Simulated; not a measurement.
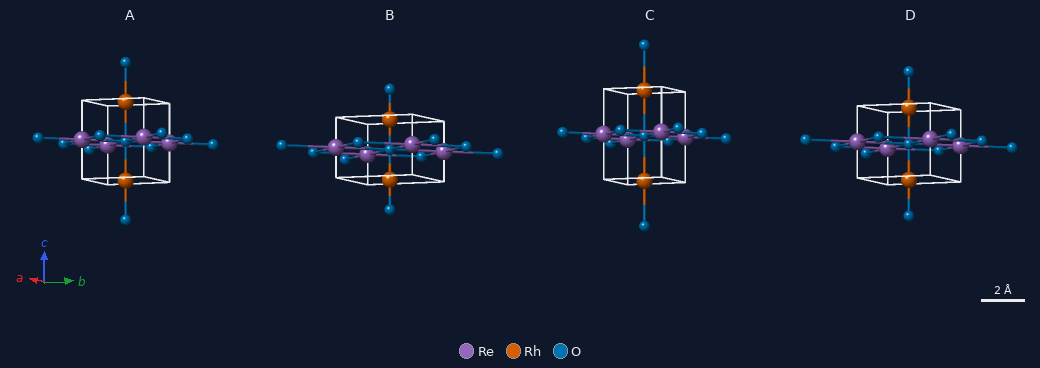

4 geometries from one relaxation of solid ReRhO (a generated structure, set up in P4/mmm) (coarse preliminary run), in shuffled order. The picture is a ball-and-stick view of the cell of the calculation, seen from a free direction.

These are results of an electronic-structure code, DFT PBE, scalar-relativistic, plane waves, PAW, not measurements. Set-up: plane-wave cutoff 420 eV; k-point mesh 4 × 4 × 6; occupations gaussian; smearing width 0.1 eV; collinear spin; cell and atoms relaxed; force threshold 0.04 eV/Å; at most 70 steps.

> Order the frames from highest to lowest energy.

B, D, A, C. They are steps 0, 4, 7, 19, at +4237 meV per atom, +1168 meV per atom, +306 meV per atom relative to the last. Over 16 accepted moves (19 points after the start) the energy falls by 4237 meV per atom. All forces vanish by symmetry, so only the cell relaxes. Pressure: 125.86 GPa at the start and 0.18 GPa at the end. The SCF was repeated 3 times at an unchanged geometry on a basis and grid sized afresh for the cell, which shifted the energy by 136 meV per atom at most. The atoms keep their places relative to the cell (all moves are under 0.005 Å). The drawn cell changes as follows: a = b 3.899 → 2.949 Å (−24.4 %), c 2.858 → 4.287 Å (+50.0 %); the volume changes by −14.2 %. Among the contacts that change: Re–Re 2.858 → 4.287 Å, Re–Re 3.899 → 2.949 Å, O–Rh 1.429 → 2.144 Å, O–Re 2.757 → 2.085 Å. The space group stays P4/mmm (No. 123). The program noted that the starting moments weren't kept. The run may lie on a higher electronic state than the lowest, so the end point isn't shown to be the ground-state structure. Cost: 3.3 min on 1 thread of Arm Neoverse N1, with other jobs on the host, peak memory 0.45 GiB.

Limits of the set-up: the k-point mesh is coarse for a cell with partly filled bands.
